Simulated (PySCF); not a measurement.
**CH4F2NV (SMILES [CH3][V](=[NH])([F])[F]): levels of theory compared**

Wanted: a comparison of 4 runs (BLYP/6-31G*, M06-L/6-31G*, TPSS/6-31G*, CCSD(T)/6-31G*) of CH4F2NV. Input form: a Python script.

The results are computed with PySCF 2.14.0.

### 1 Starting point

CH4F2NV has 9 atoms, charge 0, and is taken as a singlet. As SMILES, `[CH3][V](=[NH])([F])[F]`. The shape is that of a PBE0-D4/def2-TZVP optimisation.

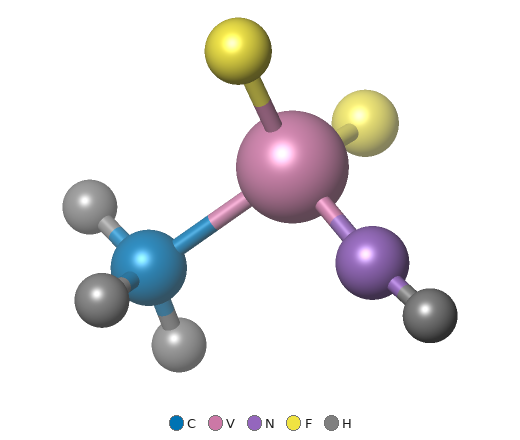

The structure, seen from a chosen angle (carbon blue, vanadium pink, nitrogen purple, fluorine yellow, hydrogen grey).

### 2 A single-point energy at BLYP/6-31G(d) (spherical functions) (run 1)

calc.py reads:

```python
from pyscf import gto, dft

system = gto.M(
    atom=[
    ('C', (-1.153300, 0.082400, -0.445900)),
    ('V', (0.820100, 0.090100, -0.150400)),
    ('N', (0.928900, -0.418600, 1.361700)),
    ('F', (1.501500, -1.057700, -1.255100)),
    ('F', (1.348000, 1.733200, -0.305100)),
    ('H', (-1.541200, -0.927500, -0.307500)),
    ('H', (-1.299400, 0.419200, -1.477400)),
    ('H', (-1.630000, 0.766300, 0.257700)),
    ('H', (1.113800, -0.733500, 2.304700)),
],
    max_memory=1860,
    spin=0,
    verbose=4,
    basis='6-31g*',
)

mf = dft.RKS(system, xc='blyp')
mf.grids.level = 5
mf.conv_tol = 1e-10
mf.kernel()
if not mf.converged:
    mf = mf.newton().run(mf.mo_coeff, mf.mo_occ)

etot = mf.e_tot
print('E = %.10f Eh' % etot)
```

Run with:

```
$ OMP_NUM_THREADS=1 python calc.py
```

Standard output:

```text
PySCF version 2.14.0

[... 87 lines left out ...]
converged SCF energy = -1238.9915592593
E = -1238.9915592593 Eh
```

Wall time 49 s (1 thread of Intel Xeon at 2.70GHz, shared host); peak memory 0.52 GiB.

### 3 The energy at M06-L/6-31G(d) (spherical functions) (run 2)

input.py reads:

```python
# [CH3][V](=[NH])([F])[F]
from pyscf import gto, dft

mol = gto.Mole()
mol.atom = '''
C     -2.179421     0.155713    -0.842629
V      1.549764     0.170264    -0.284215
N      1.755367    -0.791039     2.573240
F      2.837424    -1.998763    -2.371795
F      2.547351     3.275273    -0.576555
H     -2.912446    -1.752721    -0.581091
H     -2.455510     0.792173    -2.791881
H     -3.080254     1.448097     0.486982
H      2.104777    -1.386114     4.355252
'''
mol.basis = '6-31g*'
mol.max_memory = 1860
mol.verbose = 3
mol.unit = 'bohr'
mol.spin = 0
mol.build()

ks = dft.RKS(mol, xc='m06-l')
ks.grids.level = 5
ks.conv_tol = 1e-10
ks.kernel()
if not ks.converged:
    ks = ks.newton().run(ks.mo_coeff, ks.mo_occ)

e_final = ks.e_tot
print('E = %.10f Eh' % e_final)
```

Run with:

```
$ OMP_NUM_THREADS=1 python input.py
```

Standard output:

```text
converged SCF energy = -1238.93930327106
E = -1238.9393032711 Eh
```

Wall time 75 s (1 thread of Intel Xeon at 2.70GHz, shared host); peak memory 0.53 GiB.

Run 3 isn't shown in full; the table further down has it.

### 4 The energy at CCSD(T)/6-31G(d) (spherical functions) (run 4)

mol.xyz reads:

```xyz
9

C     -1.153300     0.082400    -0.445900
V      0.820100     0.090100    -0.150400
N      0.928900    -0.418600     1.361700
F      1.501500    -1.057700    -1.255100
F      1.348000     1.733200    -0.305100
H     -1.541200    -0.927500    -0.307500
H     -1.299400     0.419200    -1.477400
H     -1.630000     0.766300     0.257700
H      1.113800    -0.733500     2.304700
```

input.py reads:

```python
from pyscf import gto, cc

mol = gto.M(
    atom='mol.xyz',
    verbose=3,
    charge=0,
    basis='6-31g*',
    max_memory=1860,
)

hf = mol.RHF()
hf.conv_tol = 1e-10
hf.kernel()
if not hf.converged:
    hf = hf.newton().run(hf.mo_coeff, hf.mo_occ)

mycc = cc.CCSD(hf, frozen=9)
mycc.kernel()
e_t = mycc.ccsd_t()
e_tot = mycc.e_tot + e_t
print('E(%s) = %.9f' % ('CCSD(T)', e_tot))
```

Run with:

```
$ OMP_NUM_THREADS=1 python input.py
```

Standard output:

```text
converged SCF energy = -1236.28325053751
E(CCSD) = -1237.357979578088  E_corr = -1.074729040575941
CCSD(T) correction = -0.0638978884113459
E(CCSD(T)) = -1237.421877466
```

Run time: 2.5 min. Hardware: 1 thread of Intel Xeon at 2.70GHz, shared host; peak memory 0.73 GiB.

### 5 The series

```
run                                 level  integration grid  frozen core orbitals   energy (Eh)  dipole moment (D) of the reference  HOMO energy (eV)  LUMO energy (eV)  wall time
  1     BLYP/6-31G* (spherical functions)                 5                     –  -1238.991559                                1.71             -6.78             -3.35       49 s
  2    M06-L/6-31G* (spherical functions)                 5                     –  -1238.939303                                1.81             -7.33             -3.55       75 s
  3     TPSS/6-31G* (spherical functions)                 5                     –  -1239.080834                                1.71             -7.06             -3.45       62 s
  4  CCSD(T)/6-31G* (spherical functions)                 –                     9  -1237.421877                                2.62            -11.92              1.86    2.5 min
```

### 6 What came out

| quantity | value |
| --- | --- |
| run 4: total energy | -1237.42188 Eh |
| run 4: dipole moment (Hartree–Fock density) | 2.62 D |
| run 4: HOMO energy (Hartree–Fock orbitals) | -11.92 eV |
| run 4: LUMO energy (Hartree–Fock orbitals) | 1.86 eV |
| run 4: HOMO–LUMO gap (Hartree–Fock orbitals) | 13.78 eV |
| run 4: correlation energy (9 core orbitals frozen) | -1138.6 mEh |
| run 4: (T) correction | -63.90 mEh |
| run 4: T1 diagnostic | 0.028 |

In words: Over runs 1, 2, 3 the dipole moment (its size) runs from 1.71 D (TPSS/6-31G*) to 1.81 D (M06-L/6-31G*). Over runs 1, 2, 3 the HOMO–LUMO gap runs from 3.43 eV (BLYP/6-31G*) to 3.78 eV (M06-L/6-31G*). Totals of different functionals can't be ranked against each other. All runs together took 5.6 min, the longest 2.5 min.
